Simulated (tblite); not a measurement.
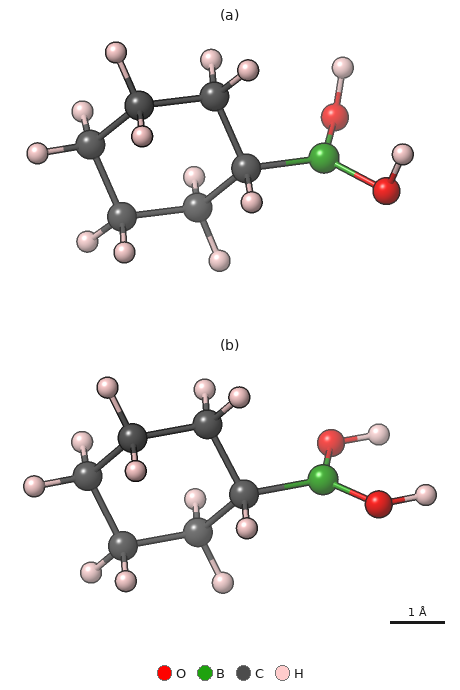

The structure of C6H13BO2 before (top) and after (bottom) a relaxation, at one scale.

Style: ball-and-stick. Shown at a tilt.

Level of theory: GFN2-xTB geometry optimisation, gas phase in tblite 0.8.0. 

Q: What changed between the two?

A: After 67 geometry steps the energy has fallen by 34.6 kcal/mol. The atom that moves furthest after the best rigid fit is an H atom (1.04 Å). Largest moves by element: H 1.04 Å, O 0.42 Å, B 0.23 Å, C 0.16 Å. Near-neighbour distances that change, for instance: B–O 1.481 → 1.355 Å, B–O 1.455 → 1.355 Å, C–H 1.128 → 1.095 Å, H–O 0.986 → 0.959 Å. Among the angles between lasting bonds that change: B–O–H 104.1° → 117.7°, B–O–H 104.3° → 117.3°, O–B–O 119.1° → 123.2°. Among other motions, torsion angles change about B–O by about 90°, B–O by about 90°. Cost: 0.51 s on 1 thread of Arm Neoverse V1, on a shared host.
